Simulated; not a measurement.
# Si on Ta(100): change of the work function

How does Si on the bridge site change the work function of Ta(100) as the layer fills?

Calculated with an electronic-structure code; plane-wave DFT, PBE, built-in PAW, in the first sound run; inputs show where later runs differ.

### Step 1. The starting structure

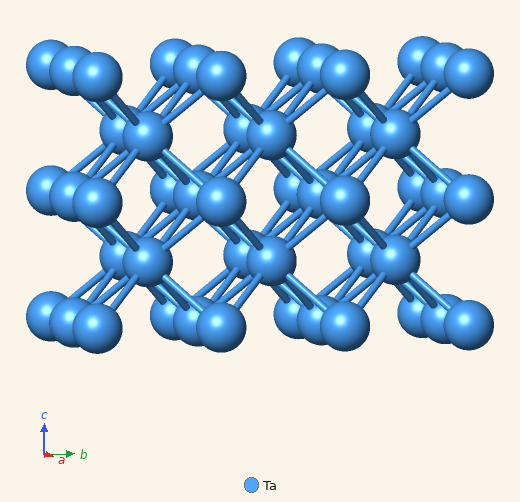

The starting structure, seen from the side, with the c axis up (tantalum blue). 2×3×1 cells are drawn. Some periodic images of atoms are drawn too.

The cell holds 5 atoms: 5 Ta. Its edges and angles: a = 3.310 Å, b = 3.310 Å, c = 24.620 Å, α = 90.0°, β = 90.0°, γ = 90.0°. Vacuum lies along c.

### Step 2. The clean slab

The bare slab comes first, as the zero from which every change is counted. The two lowest layers are held at bulk places and the upper ones relax. The dipole correction removes the false field that a one-sided slab makes across the periodic vacuum, so each face gets a flat vacuum level of its own.

input.yaml reads:

```yaml
crystal:
  lattice:
    - [3.31, 0.0, 0.0]
    - [0.0, 3.31, 0.0]
    - [0.0, 0.0, 24.62]
  atoms:
    - { symbol: Ta, position: [0.0, 0.0, 0.3655564582] }
    - { symbol: Ta, position: [0.5, 0.5, 0.4327782291] }
    - { symbol: Ta, position: [0.0, 0.0, 0.5] }
    - { symbol: Ta, position: [0.5, 0.5, 0.5672217709] }
    - { symbol: Ta, position: [0.0, 0.0, 0.6344435418] }
kpoints:
  mp_grid: { grid: [9, 9, 1] }
hamiltonian:
  xc: pbe
scf:
  occupations: { method: fermi_dirac, width: 0.1 }
  convergence: { dr2_threshold: 1.0e-08 }
efield:
  axis: 3
  dipole_correction: true
  ramp_position: 0.97
  ramp_width: 0.06
relax:
  f_tol: 0.02
  max_steps: 60
  constraints: [{ sites: [0, 1] }]
output:
  write_potential: true
  write_density: true
  volumetric_format: npy
```

Command:

```console
dft run input.yaml --threads 4 --pin off --max-ram 12288MiB --backend cpu --events-out ev --progress --plain --runs-dir out
```

Numbers of over 12 decimals in the logs are rounded to 6 here.

What it wrote:

```text
Engine: dft, aarch64-unknown-linux-gnu
Pseudopotentials: kind: paw
Pseudopotential: Ta, paw, valence charge 13, recommended cutoff 420 eV (normal), Ta.paw
Functional definition: PBE
  parameter kappa = 0.804
  parameter beta = 0.066725
  exchange = pbe_x(kappa = kappa, mu = beta*pi^2/3)
  correlation = pbe_c(beta = beta)
Crystal: 5 atoms, lattice volume = 269.739 Å³
Basis set: ecut = 420 eV, 5323 PW (Γ), exchange–correlation on 48×48×360 points (8 copies of the dense FFT grid, shifted against one another)
Bands: 39, of which v1, the nominal top of the filled ones, is band 33 counted from 1 (32 counted from 0)
Symmetry: 8 space group operations
k-points: 15 of 81
Non-local potential: Ta, projectors of the file, l = 0: 3, l = 1: 2, l = 2: 2, l = 3: 1
PAW form: soft (Blöchl's): semilocal exchange-correlation on the pseudo side does not see the compensation charge
PAW one-centre angular grid: Ta, 590 points (default); XC on 64 Gauss nodes
Initial density: superposition of atomic densities (neutral atoms: chi_scale 0, normalization atom), corrected by the library's trained network
Initial wavefunctions: pseudopotential atomic-orbital guess
Functional: x = pbe(κ = 0.804, μ = 0.219515), c = pbe(β = 0.066725)
SCF iter   1: F=—  HF=-49657.671413 eV  |F-HF|=—  |Δ(HF+E_count)|=         —  Δρ=7.64e-3  dr2=2.10e0  ethr=1.77e-3  p=-0.000 e·Å  D=-5.18e-14 V/Å  ΔV_dip=0.00 eV  dr2_dipole=9.21e-8  V_vac-E_F(+/−)=4.07/4.07 eV  ⟨swp⟩=8.3  Hψ=2783  notcnv=0
efield: sawtooth ramp at fractional position 0.9700 (set: `efield.ramp_position`, or a place that a band, a saddle search or an elastic batch's reference lends), width 0.0600; the density the first Hamiltonian is built on has a dipole p = -0.000 e·Å; the dipole correction subtracts the counter field D = -5.18e-14 V/Å, which shifts the + side's vacuum level by +0.00 eV against the − side's; the planar-averaged density in the ramp window peaks in size at 2.5e-5 e/Å³
preconditioner: auto → LDOS  [metal: Δε(μ)=0.050 eV  Ē_g=3.326 eV  σ=0.100 eV  W_gap=0.12  n_scr=44 (ndim 8)  ℏωp=11.3 eV  f_vac=0.563  D(μ)=5.05/eV (n_scr^D=14)  β→1.0]
SCF iter   2: F=—  HF=-49657.604776 eV  |F-HF|=—  |Δ(HF+E_count)|=   6.66e-2  Δρ=4.13e-3  dr2=6.09e-1  ethr=1.77e-3  p=-0.000 e·Å  D=-1.68e-5 V/Å  ΔV_dip=0.00 eV  dr2_dipole=2.66e-8  V_vac-E_F(+/−)=3.87/3.87 eV  ⟨swp⟩=3.2  Hψ=844  notcnv=0
SCF iter   3: F=—  HF=-49657.585835 eV  |F-HF|=—  |Δ(HF+E_count)|=   1.89e-2  Δρ=6.42e-4  dr2=3.06e-3  ethr=9.36e-4  p=-0.000 e·Å  D=-5.33e-6 V/Å  ΔV_dip=0.00 eV  dr2_dipole=1.01e-9  V_vac-E_F(+/−)=3.94/3.94 eV  ⟨swp⟩=1.8  Hψ=629  notcnv=0
SCF iter   4: F=—  HF=-49657.586913 eV  |F-HF|=—  |Δ(HF+E_count)|=   1.08e-3  Δρ=2.50e-4  dr2=4.88e-4  ethr=4.71e-6  p=-0.000 e·Å  D=-1.10e-6 V/Å  ΔV_dip=0.00 eV  dr2_dipole=1.71e-10  V_vac-E_F(+/−)=3.94/3.94 eV  ⟨swp⟩=2.7  Hψ=830  notcnv=0
SCF iter   5: F=—  HF=-49657.586953 eV  |F-HF|=—  |Δ(HF+E_count)|=   4.02e-5  Δρ=7.03e-5  dr2=3.83e-5  ethr=7.50e-7  p=-0.000 e·Å  D=-4.85e-7 V/Å  ΔV_dip=0.00 eV  dr2_dipole=1.39e-10  V_vac-E_F(+/−)=3.95/3.95 eV  ⟨swp⟩=2.0  Hψ=792  notcnv=0
SCF iter   6: F=—  HF=-49657.586956 eV  |F-HF|=—  |Δ(HF+E_count)|=   3.23e-6  Δρ=1.81e-5  dr2=8.55e-6  ethr=5.90e-8  p=-0.000 e·Å  D=-1.54e-7 V/Å  ΔV_dip=0.00 eV  dr2_dipole=1.05e-11  V_vac-E_F(+/−)=3.95/3.95 eV  ⟨swp⟩=2.3  Hψ=888  notcnv=0
SCF iter   7: F=—  HF=-49657.587032 eV  |F-HF|=—  |Δ(HF+E_count)|=   7.61e-5  Δρ=6.55e-6  dr2=3.30e-7  ethr=1.32e-8  p=-0.000 e·Å  D=-4.20e-8 V/Å  ΔV_dip=0.00 eV  dr2_dipole=8.71e-13  V_vac-E_F(+/−)=3.95/3.95 eV  ⟨swp⟩=2.0  Hψ=742  notcnv=0
SCF iter   8: F=—  HF=-49657.587032 eV  |F-HF|=—  |Δ(HF+E_count)|=   6.90e-8  Δρ=1.81e-6  dr2=2.42e-8  ethr=5.08e-10  p=-0.000 e·Å  D=-1.09e-8 V/Å  ΔV_dip=0.00 eV  dr2_dipole=3.11e-13  V_vac-E_F(+/−)=3.95/3.95 eV  ⟨swp⟩=2.6  Hψ=1154  notcnv=0
SCF iter   9: F=-49657.587032 eV  HF=-49657.587032 eV  |F-HF|=6.98e-10  |Δ(HF+E_count)|=   2.45e-8  Δρ=5.88e-7  dr2=2.21e-9  ethr=1.54e-11  p=-0.000 e·Å  D=-1.16e-8 V/Å  ΔV_dip=0.00 eV  dr2_dipole=4.86e-14  V_vac-E_F(+/−)=3.95/3.95 eV  ⟨swp⟩=10.7  Hψ=4348  notcnv=0
SCF 1 converged in 9 iterations: F = -49657.587032 eV  dr2 = 2.21e-9
  greatest PAW one-centre occupation: 0.999 electrons in one spin orbital (limit 2), on the Ta atom at site 3 (counted from 0), in its partial waves of l = 0
relax step   1: F+E_penalty+E_count = -49657.58703238 eV  Δ(F+E_penalty+E_count) = +0.000e0 eV  max|allowed force component| = 1.426e0 eV/Å  Δτ_max = 0.0000 Å  (9 SCF iters, accepted)
Initial density: handed on by an earlier stage of this run
Initial wavefunctions: those handed on with the density
SCF iter   1: F=—  HF=-49657.969408 eV  |F-HF|=—  |Δ(HF+E_count)|=         —  Δρ=1.66e-2  dr2=7.26e0  ethr=3.10e-3  p=-0.000 e·Å  D=-6.73e-7 V/Å  ΔV_dip=0.00 eV  dr2_dipole=1.39e0  V_vac-E_F(+/−)=4.06/4.06 eV  ⟨swp⟩=7.3  Hψ=1811  notcnv=0
efield: sawtooth ramp at fractional position 0.9700 (set: `efield.ramp_position`, or a place that a band, a saddle search or an elastic batch's reference lends), width 0.0600; the density the first Hamiltonian is built on has a dipole p = -0.000 e·Å; the dipole correction subtracts the counter field D = -6.73e-7 V/Å, which shifts the + side's vacuum level by +0.00 eV against the − side's; the planar-averaged density in the ramp window peaks in size at 3.4e-6 e/Å³
preconditioner: auto → LDOS  [metal: Δε(μ)=0.063 eV  Ē_g=3.414 eV  σ=0.100 eV  W_gap=0.16  n_scr=44 (ndim 8)  ℏωp=11.3 eV  f_vac=0.572  D(μ)=4.70/eV (n_scr^D=12)  β→1.0]
SCF iter   2: F=—  HF=-49657.660138 eV  |F-HF|=—  |Δ(HF+E_count)|=   3.09e-1  Δρ=7.77e-3  dr2=7.41e-1  ethr=3.10e-3  p=0.013 e·Å  D=8.74e-3 V/Å  ΔV_dip=-0.22 eV  dr2_dipole=1.10e-4  V_vac-E_F(+/−)=3.78/4.00 eV  ⟨swp⟩=3.3  Hψ=1042  notcnv=0
SCF iter   3: F=—  HF=-49657.607465 eV  |F-HF|=—  |Δ(HF+E_count)|=   5.27e-2  Δρ=2.60e-3  dr2=1.10e-1  ethr=1.14e-3  p=0.011 e·Å  D=7.59e-3 V/Å  ΔV_dip=-0.19 eV  dr2_dipole=3.04e-3  V_vac-E_F(+/−)=3.79/3.98 eV  ⟨swp⟩=3.0  Hψ=897  notcnv=0
SCF iter   4: F=—  HF=-49657.597517 eV  |F-HF|=—  |Δ(HF+E_count)|=   9.95e-3  Δρ=3.79e-4  dr2=1.59e-3  ethr=1.70e-4  p=0.014 e·Å  D=9.51e-3 V/Å  ΔV_dip=-0.23 eV  dr2_dipole=2.98e-5  V_vac-E_F(+/−)=3.74/3.97 eV  ⟨swp⟩=2.0  Hψ=761  notcnv=0
SCF iter   5: F=—  HF=-49657.597011 eV  |F-HF|=—  |Δ(HF+E_count)|=   5.06e-4  Δρ=1.95e-4  dr2=5.33e-4  ethr=2.45e-6  p=0.017 e·Å  D=1.12e-2 V/Å  ΔV_dip=-0.28 eV  dr2_dipole=2.74e-5  V_vac-E_F(+/−)=3.70/3.97 eV  ⟨swp⟩=3.0  Hψ=973  notcnv=0
[...]
SCF iter   5: F=—  HF=-49657.738046 eV  |F-HF|=—  |Δ(HF+E_count)|=   1.92e-4  Δρ=1.23e-4  dr2=1.31e-4  ethr=1.22e-6  p=0.014 e·Å  D=9.22e-3 V/Å  ΔV_dip=-0.23 eV  dr2_dipole=1.13e-7  V_vac-E_F(+/−)=3.74/3.96 eV  ⟨swp⟩=2.6  Hψ=904  notcnv=0
SCF iter   6: F=—  HF=-49657.738040 eV  |F-HF|=—  |Δ(HF+E_count)|=   5.18e-6  Δρ=4.30e-5  dr2=2.29e-5  ethr=2.02e-7  p=0.012 e·Å  D=8.30e-3 V/Å  ΔV_dip=-0.20 eV  dr2_dipole=9.12e-6  V_vac-E_F(+/−)=3.76/3.96 eV  ⟨swp⟩=2.1  Hψ=788  notcnv=0
SCF iter   7: F=—  HF=-49657.738043 eV  |F-HF|=—  |Δ(HF+E_count)|=   2.41e-6  Δρ=1.02e-5  dr2=1.64e-6  ethr=3.52e-8  p=0.012 e·Å  D=7.97e-3 V/Å  ΔV_dip=-0.20 eV  dr2_dipole=2.97e-8  V_vac-E_F(+/−)=3.76/3.96 eV  ⟨swp⟩=2.1  Hψ=794  notcnv=0
SCF iter   8: F=—  HF=-49657.738115 eV  |F-HF|=—  |Δ(HF+E_count)|=   7.17e-5  Δρ=3.59e-6  dr2=1.22e-7  ethr=2.53e-9  p=0.012 e·Å  D=7.87e-3 V/Å  ΔV_dip=-0.19 eV  dr2_dipole=1.10e-9  V_vac-E_F(+/−)=3.77/3.96 eV  ⟨swp⟩=2.1  Hψ=813  notcnv=0
SCF iter   9: F=—  HF=-49657.738115 eV  |F-HF|=—  |Δ(HF+E_count)|=   2.45e-8  Δρ=1.36e-6  dr2=1.72e-8  ethr=1.54e-11  p=0.012 e·Å  D=7.85e-3 V/Å  ΔV_dip=-0.19 eV  dr2_dipole=5.00e-10  V_vac-E_F(+/−)=3.77/3.96 eV  ⟨swp⟩=11.7  Hψ=4717  notcnv=0
SCF iter  10: F=-49657.738115 eV  HF=-49657.738115 eV  |F-HF|=3.64e-10  |Δ(HF+E_count)|=   1.01e-8  Δρ=3.33e-7  dr2=1.53e-9  ethr=1.54e-11  p=0.012 e·Å  D=7.84e-3 V/Å  ΔV_dip=-0.19 eV  dr2_dipole=5.18e-16  V_vac-E_F(+/−)=3.77/3.96 eV  ⟨swp⟩=10.3  Hψ=4110  notcnv=0
SCF 3 converged in 10 iterations: F = -49657.738115 eV  dr2 = 1.53e-9
relax step   3: F+E_penalty+E_count = -49657.73811456 eV  Δ(F+E_penalty+E_count) = -1.410e-1 eV  max|allowed force component| = 1.827e-1 eV/Å  Δτ_max = 0.1675 Å  (10 SCF iters, accepted)
[...]
relax step   4: F+E_penalty+E_count = -49657.74034034 eV  Δ(F+E_penalty+E_count) = -2.226e-3 eV  max|allowed force component| = 6.699e-2 eV/Å  Δτ_max = 0.0495 Å  (9 SCF iters, accepted)
SCF iter   1: F=—  HF=-49657.742128 eV  |F-HF|=—  |Δ(HF+E_count)|=         —  Δρ=1.17e-3  dr2=3.16e-2  ethr=6.95e-4  p=0.012 e·Å  D=7.86e-3 V/Å  ΔV_dip=-0.19 eV  dr2_dipole=4.08e-3  V_vac-E_F(+/−)=3.77/3.97 eV  ⟨swp⟩=2.1  Hψ=896  notcnv=0
efield: sawtooth ramp at fractional position 0.9700 (set: `efield.ramp_position`, or a place that a band, a saddle search or an elastic batch's reference lends), width 0.0600; the density the first Hamiltonian is built on has a dipole p = 0.012 e·Å; the dipole correction subtracts the counter field D = 7.86e-3 V/Å, which shifts the + side's vacuum level by -0.19 eV against the − side's; the planar-averaged density in the ramp window peaks in size at 2.9e-6 e/Å³
preconditioner: auto → LDOS  [metal: Δε(μ)=0.024 eV  Ē_g=3.350 eV  σ=0.100 eV  W_gap=0.06  n_scr=44 (ndim 8)  ℏωp=11.3 eV  f_vac=0.570  D(μ)=4.85/eV (n_scr^D=14)  β→1.0]
SCF iter   2: F=—  HF=-49657.741661 eV  |F-HF|=—  |Δ(HF+E_count)|=   4.67e-4  Δρ=6.99e-4  dr2=1.37e-2  ethr=4.86e-5  p=0.014 e·Å  D=9.19e-3 V/Å  ΔV_dip=-0.23 eV  dr2_dipole=1.36e-3  V_vac-E_F(+/−)=3.74/3.96 eV  ⟨swp⟩=1.7  Hψ=746  notcnv=0
SCF iter   3: F=—  HF=-49657.741048 eV  |F-HF|=—  |Δ(HF+E_count)|=   6.13e-4  Δρ=1.62e-4  dr2=4.35e-4  ethr=2.10e-5  p=0.012 e·Å  D=8.31e-3 V/Å  ΔV_dip=-0.20 eV  dr2_dipole=5.53e-5  V_vac-E_F(+/−)=3.76/3.96 eV  ⟨swp⟩=2.0  Hψ=660  notcnv=0
SCF iter   4: F=—  HF=-49657.741003 eV  |F-HF|=—  |Δ(HF+E_count)|=   4.51e-5  Δρ=3.98e-5  dr2=2.26e-5  ethr=6.69e-7  p=0.012 e·Å  D=8.25e-3 V/Å  ΔV_dip=-0.20 eV  dr2_dipole=4.36e-6  V_vac-E_F(+/−)=3.76/3.96 eV  ⟨swp⟩=2.3  Hψ=823  notcnv=0
SCF iter   5: F=—  HF=-49657.741001 eV  |F-HF|=—  |Δ(HF+E_count)|=   1.83e-6  Δρ=9.82e-6  dr2=1.27e-6  ethr=3.47e-8  p=0.012 e·Å  D=8.18e-3 V/Å  ΔV_dip=-0.20 eV  dr2_dipole=7.05e-8  V_vac-E_F(+/−)=3.76/3.96 eV  ⟨swp⟩=2.6  Hψ=893  notcnv=0
SCF iter   6: F=—  HF=-49657.741073 eV  |F-HF|=—  |Δ(HF+E_count)|=   7.18e-5  Δρ=2.82e-6  dr2=1.17e-7  ethr=1.96e-9  p=0.012 e·Å  D=8.14e-3 V/Å  ΔV_dip=-0.20 eV  dr2_dipole=5.48e-8  V_vac-E_F(+/−)=3.76/3.96 eV  ⟨swp⟩=2.3  Hψ=877  notcnv=0
SCF iter   7: F=-49657.741073 eV  HF=-49657.741073 eV  |F-HF|=8.08e-10  |Δ(HF+E_count)|=   1.92e-8  Δρ=8.41e-7  dr2=7.64e-9  ethr=1.54e-11  p=0.012 e·Å  D=8.11e-3 V/Å  ΔV_dip=-0.20 eV  dr2_dipole=1.77e-9  V_vac-E_F(+/−)=3.76/3.96 eV  ⟨swp⟩=9.9  Hψ=4702  notcnv=0
SCF 5 converged in 7 iterations: F = -49657.741073 eV  dr2 = 7.64e-9
relax step   5: F+E_penalty+E_count = -49657.74107288 eV  Δ(F+E_penalty+E_count) = -7.325e-4 eV  max|allowed force component| = 8.225e-3 eV/Å  Δτ_max = 0.0188 Å  (7 SCF iters, accepted)
NSCF: frozen V_eff on 15 k-points
the band table was solved once a step of the walk had ended and its energy, with any forces and stress, was formed, with the checks that follow a solve (2707 applications of the Hamiltonian). They found nothing against the state; the energy, forces and stress were not computed again (output.eigenvalues in the input reference)
WARN: The output density's exchange-correlation potential varies sharply where the density is thin. Do not read a vacuum level from v_tot or v_xc, or from such a field of the output density. On a cell that repeats whose density bears no net charge and no dipole along the vacuum's axis use v_es (v_loc + v_h of the components); under efield.dipole_correction with no amplitude use v_es + v_field, which holds any externa [...]
SCF converged after 7 iterations
Free energy (F): -49657.741073 eV
Harris-Foulkes:  -49657.741073 eV  (|F-HF|=8.08e-10)
Internal energy: -49657.577417 eV  (E = F + TS)
E sigma→0 (E₀):  -49657.659245 eV
Entropy (-TS):   -0.163656 eV (-32.731 meV/atom)
Fermi energy:    3.905146 eV
Dipole field:    D = 0.008065 V/Å  (p = 0.012023 e·Å, saw-weighted, corrected)
Work function:   Φ+ = 3.7655 eV   Φ− = 3.9640 eV
Levels:          The Fermi level and band energies are counted from a zero that moves with the ramp; work functions are not
--- Per-component energies (eV) ---
  E_band       = -1498.162830
  E_kinetic    = 1819.863859
  E_local      = -67324.335960  (includes V_loc(G=0)·N_el)
  E_nonlocal   = 73.941549
  E_hartree    = 32753.870003
  E_xc         = -1086.490539
  E_vxc        = -1012.432374  (∫ρ·V_xc dr)
  E_paw        = -41981.997804  (= ΣΔE_a)
  E_vpaw       = -562.968548  (= ΣTr[D̂ρ^β])
  E_aug_tail   = 0.000731  (compensation charges beyond the density's cutoff)
  E_efield     = 0.000048  (sawtooth field / dipole correction)
  E_vefield    = 0.011016  (∫n·V_field dr)
  E_ewald      = 26087.570698
  E_smearing   = -0.163656  (= −TS)
  E_closure    = -0.000000  (closes the sum)
  Σ components = -49657.741073   (vs F -49657.741073, Δ=0.00e0)
--- Forces (eV/Å), atoms counted from 1 ---
  atom   1  Ta    -0.00000000     0.00000000     1.36611330
  atom   2  Ta    -0.00000000     0.00000000    -1.35868020
  atom   3  Ta     0.00000000     0.00000000    -0.00822450
  atom   4  Ta     0.00000000     0.00000000     0.00800338
  atom   5  Ta    -0.00000000     0.00000000    -0.00717347
  max |Σ_I F_I| component: 3.85e-5 eV/Å
--- Band table (eV; the first three rows and the last of 15) ---
  k-point 0: bands = [... 29 lower, 3.9340, 4.3483, 4.3483, 4.4522, 4.5664, 4.5664, 4.9817, 5.0054, ... 2 higher]
  k-point 1: bands = [... 29 lower, 3.8567, 3.8605, 4.0692, 4.1996, 4.5480, 4.6220, 4.7002, 4.9466, ... 2 higher]
  k-point 2: bands = [... 29 lower, 3.2498, 3.4344, 3.6731, 4.0826, 4.2626, 4.3790, 4.9961, 5.3365, ... 2 higher]
  k-point 14: bands = [... 29 lower, 2.6925, 2.7147, 3.5400, 3.7094, 5.5045, 5.6313, 5.8565, 5.8573, ... 2 higher]
--- Relaxed structure (5 steps of the walk, 5 accepted, 0 SCFs on fresh bases) ---
  F+E_penalty+E_count = -49657.74107288 eV   max|allowed force component| = 8.225e-3 eV/Å
  atoms:
    - { symbol: Ta, position: [0.0, 0.0, 0.3655564582] }
    - { symbol: Ta, position: [0.5, 0.5, 0.4327782291] }
    - { symbol: Ta, position: [0, 0.0, 0.500535] }
    - { symbol: Ta, position: [0.5, 0.5, 0.569149] }
    - { symbol: Ta, position: [0, 0.0, 0.627752] }
```

Run time: 20 s. Hardware: 4 threads of Arm Neoverse V1, shared host; peak memory 0.6 GiB; 79 s of CPU time.

Step by step:

```csv
step,energy less that of the first step (eV),largest force component (eV/Å)
1,0.0000,1.4257
2,-0.0100,1.9585
3,-0.1511,0.1827
4,-0.1533,0.0670
5,-0.1540,0.0082
```

The run keeps the 8 symmetry operations that it works with, so distortions that break them were not tested.

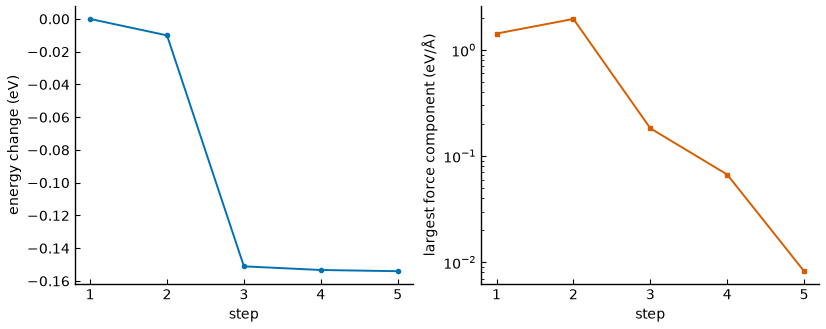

Energy and largest force along the relaxation.

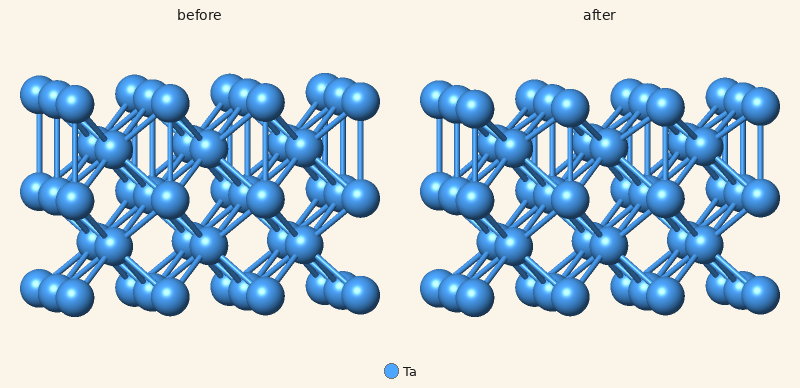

Before and after, at one scale.

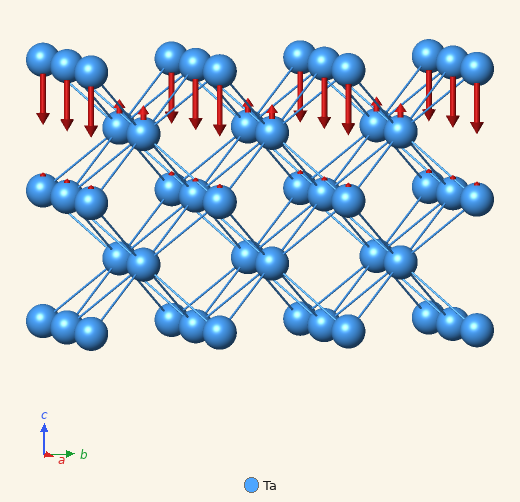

Displacements in the relaxation, exaggerated; the longest in the cell stands for 0.16 Å. 2×3×1 cells are drawn. Some periodic images of atoms are drawn too.

The atoms that moved most (Å):

```csv
atom,dx,dy,dz,length
Ta5,0.000,0.000,-0.165,0.165
Ta4,0.000,0.000,0.047,0.047
Ta3,0.000,0.000,0.013,0.013
```

Numbers from this step:

* energy at zero smearing: -49657.6592 eV
* work function, upper face: 3.765 eV
* work function, lower face: 3.964 eV
* dipole along the normal: 0.01202 e·Å
* step between the vacuum levels: -0.1986 eV

Running mean over 1.655 Å of the planar mean; the ramp of the sawtooth is left out. Table of electron's electrostatic potential energy less the Fermi level by z:

```csv
z (Å),electron's electrostatic potential energy less the Fermi level (eV)
4,3.96
6,3.84
8,-2.61
10,-10.2
12,-10.1
14,-10.7
16,-6.91
18,3.48
20,3.76
```

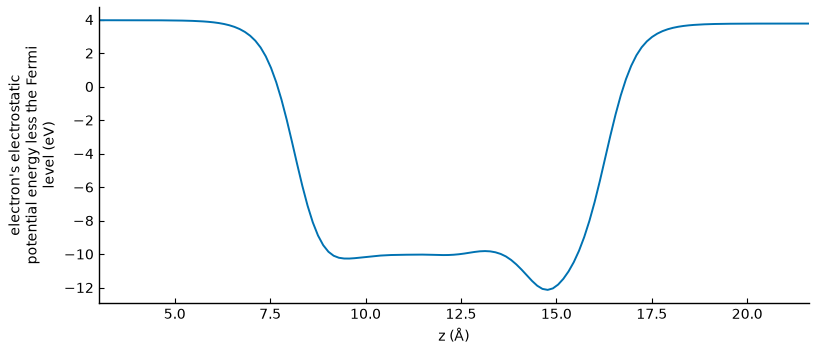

Electron's electrostatic potential energy less the Fermi level, plotted against z.

The relaxation took 5 steps and lowered the energy by 0.15 eV; the largest force on the free atoms ends at 0.0082 eV/Å.

The work function of the upper face is 3.77 eV.

[end of part 1 of 6]

[Logs are printed without paths, hosts, clocks, repeated set-up lines and the standing remarks that a program may print on its own settings, such as how far it seeks lower states.]

[Hosts, paths, dates, database ids (printed as entryN), source tags and the programs' standing remarks are cut or masked in the printed files.]

[Maps of the electrostatic potential energy from the program leave out the sawtooth potential of an applied field or a dipole correction, so their vacuum need not be flat; planar profiles and work functions include it.]
